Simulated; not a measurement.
A series of calculations on BH$_{2}$Cl$_{2}$F

## 1. Relaxation

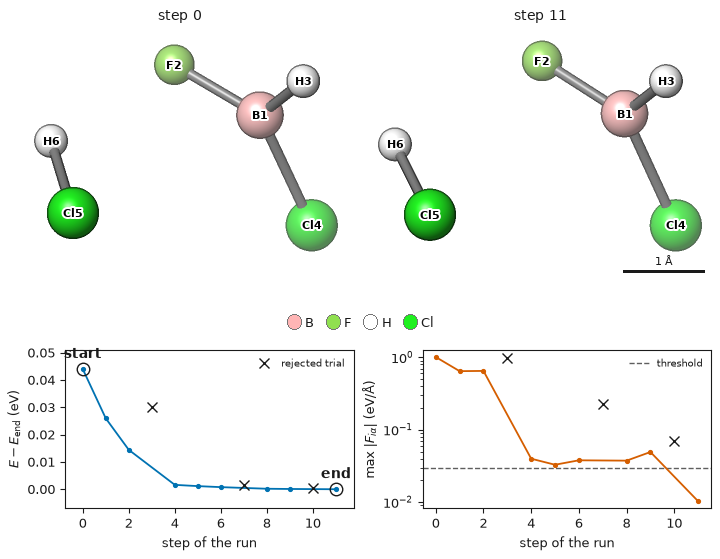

First and last geometry of a relaxation of BH$_{2}$Cl$_{2}$F, with the history of the run. The picture is a ball-and-stick view, seen from a free direction.

The run was meant to prepare an end point of a later path (reaction) calculation, from a guessed geometry; whether the relaxed structure still is that end point isn't judged here.

The calculation used RKS PBE0-D4/def2-SVP. Set-up: no spin polarisation; force threshold 0.03 eV/Å; at most 50 steps.

### Did the run converge, and what did it change?

It converged. The atom that moves furthest after the best rigid fit is H6 (0.23 Å). By element the largest moves are H 0.23 Å, F 0.13 Å, B 0.07 Å, Cl 0.05 Å. Near-neighbour distances that change, for instance: Cl5–H6 1.331 → 1.288 Å. After 8 accepted moves (11 points after the start) the energy has fallen by 0.044 eV. Largest force component: 1 eV/Å at the start, 0.01 eV/Å at the end. The line search rejected the trial steps at points 3, 7, 10 of the run, counted from 0.

## 2. Relaxation

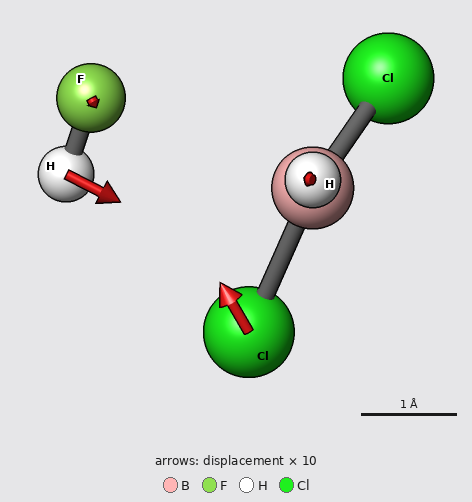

This is a relaxation of BH2Cl2F. The starting structure is drawn; red arrows show the displacements, 10 times their true length. The two geometries are superimposed by the best rigid fit.

The picture is a ball-and-stick view, seen face on.

The run was meant to prepare an end point of a later path (reaction) calculation, from a guessed geometry; whether the relaxed structure still is that end point isn't judged here.

All numbers below come from RKS PBE0-D4/def2-SVP. Settings: no spin polarisation; force threshold 0.03 eV/Å; at most 50 steps.

### What happened in the run?

The energy falls by 0.83 kcal/mol in 8 geometry steps. The largest force component goes from 1.1 to 0.012 eV/Å. The largest move after the best rigid fit is that of an H atom, 0.066 Å. Largest moves by element: H 0.066 Å, Cl 0.063 Å, B 0.027 Å, F 0.013 Å. Among the contacts that change: B–Cl 1.824 → 1.767 Å, B–Cl 1.730 → 1.736 Å.

Limits of the set-up: the start holds two separate molecules, 2.5 Å apart at their closest, whose relative position is a soft coordinate.

## 3. Path

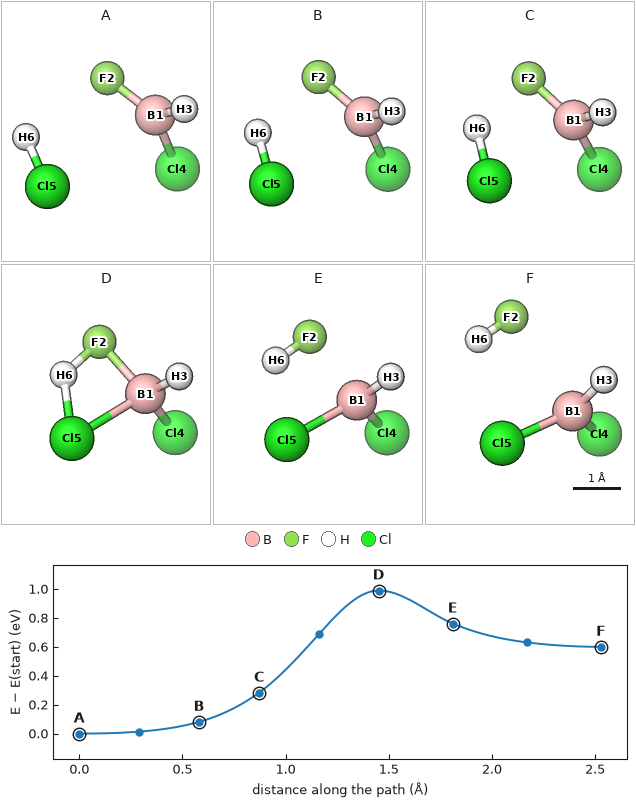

A nudged-elastic-band calculation for BH₂Cl₂F, made up at the start of BHClF and HCl. Images are numbered from 0 (start) to 8 (end). Frames A to F are images 0, 2, 3, 5, 6, 8. Style: ball-and-stick. Shown at a tilt.

Level of theory: RKS PBE0-D4/def2-SVP.

Input file:
```yaml
crystal:
  periodic: [false, false, false]
  atoms:
    - { symbol: B, position_ang: [-0.042628, 0.313777, -0.086653] }
    - { symbol: F, position_ang: [-0.073778, 0.530721, 1.21479] }
    - { symbol: H, position_ang: [1.002408, 0.092681, -0.634926] }
    - { symbol: Cl, position_ang: [-1.529221, 0.455871, -0.986954] }
    - { symbol: Cl, position_ang: [-0.176825, -2.660142, 0.996386] }
    - { symbol: H, position_ang: [-0.180955, -1.822208, 1.973959] }
basis:
  gaussian: { orbitals: def2-SVP }
hamiltonian:
  xc: pbe0
  dispersion: d4
neb:
  order_check: false
  images: 7
  f_tol: 0.05
  max_iterations: 60
  final_atoms:
    - { symbol: B, position_ang: [-0.08557791, -0.51636162, -0.3878127] }
    - { symbol: F, position_ang: [-0.07198303, 0.13005957, 2.01526378] }
    - { symbol: H, position_ang: [0.99406595, -0.0163235, -0.51456352] }
    - { symbol: Cl, position_ang: [-1.52129572, 0.29684454, -0.92752275] }
    - { symbol: Cl, position_ang: [-0.19472019, -2.19704947, 0.14757806] }
    - { symbol: H, position_ang: [-0.1214881, -0.78646953, 2.14365912] }
  initial_path:
    images:
      - { positions_ang: [[-0.042628, 0.313777, -0.086653], [-0.073778, 0.530721, 1.21479], [1.002408, 0.092681, -0.634926], [-1.529221, 0.455871, -0.986954], [-0.176825, -2.660142, 0.996386], [-0.180955, -1.822208, 1.973959]] }
      - { positions_ang: [[-0.02926466, 0.23700739, -0.06170555], [-0.05448975, 0.38974024, 1.33175336], [1.01275894, 0.07020453, -0.62057524], [-1.54580647, 0.35622151, -0.97099001], [-0.20869731, -2.50383429, 0.908349], [-0.17549975, -1.63863938, 1.88977044]] }
      - { positions_ang: [[-0.01590132, 0.16023778, -0.0367581], [-0.03520151, 0.24875948, 1.44871672], [1.02310988, 0.04772805, -0.60622448], [-1.56239195, 0.25657202, -0.95502601], [-0.24056961, -2.34752658, 0.82031199], [-0.17004449, -1.45507075, 1.80558188]] }
      - { positions_ang: [[-0.00253798, 0.08346818, -0.01181065], [-0.01591326, 0.10777872, 1.56568008], [1.03346082, 0.02525158, -0.59187373], [-1.57897742, 0.15692253, -0.93906202], [-0.27244192, -2.19121888, 0.73227499], [-0.16458924, -1.27150213, 1.72139332]] }
      - { positions_ang: [[0.01082536, 0.00669857, 0.0131368], [0.00337498, -0.03320204, 1.68264344], [1.04381176, 0.0027751, -0.57752297], [-1.59556289, 0.05727304, -0.92309802], [-0.30431422, -2.03491117, 0.64423799], [-0.15913399, -1.0879335, 1.63720476]] }
      - { positions_ang: [[-0.01327546, -0.12406648, -0.08710057], [-0.01546452, 0.00761336, 1.76579853], [1.03137531, -0.00199955, -0.56178311], [-1.5769961, 0.11716592, -0.9242042], [-0.27691571, -2.07544574, 0.520073], [-0.14972251, -1.01256751, 1.76381835]] }
      - { positions_ang: [[-0.03737628, -0.25483153, -0.18733795], [-0.03430402, 0.04842877, 1.84895361], [1.01893885, -0.0067742, -0.54604324], [-1.55842931, 0.17705879, -0.92531038], [-0.24951721, -2.11598032, 0.39590802], [-0.14031104, -0.93720152, 1.89043194]] }
      - { positions_ang: [[-0.0614771, -0.38559657, -0.28757532], [-0.05314353, 0.08924417, 1.93210869], [1.0065024, -0.01154885, -0.53030338], [-1.53986251, 0.23695167, -0.92641656], [-0.2221187, -2.15651489, 0.27174304], [-0.13089957, -0.86183552, 2.01704553]] }
      - { positions_ang: [[-0.08557791, -0.51636162, -0.3878127], [-0.07198303, 0.13005957, 2.01526378], [0.99406595, -0.0163235, -0.51456352], [-1.52129572, 0.29684454, -0.92752275], [-0.19472019, -2.19704947, 0.14757806], [-0.1214881, -0.78646953, 2.14365912]] }
```

Command:
```bash
dft run input.yaml --threads 1 --pin off --max-ram 2048MiB --backend cpu --events-out ev --progress --plain --runs-dir out
```

**Read off the barrier and say what moves.**

Breaking: B1–F2 (1.32 → 1.54 at the top → 2.49 Å), Cl5–H6 (1.29 → 1.55 at the top → 2.45 Å). Forming: B1–Cl5 (3.17 → 2.02 at the top → 1.77 Å), F2–H6 (2.47 → 1.17 at the top → 0.93 Å). The highest point, image 5, lies 0.99 eV above the start and 0.39 eV above the end; the end is at +0.60 eV relative to the start. The band is converged. At the top, the vibrational analysis gives one imaginary mode (852i cm⁻¹), as a transition state must have.

Limits of the set-up: the start holds two separate molecules, 2.5 Å apart at their closest, whose relative position is a soft coordinate.

Cost: 4.3 min on 1 thread of Arm Neoverse V1, with other jobs on the host, peak memory 0.14 GiB.
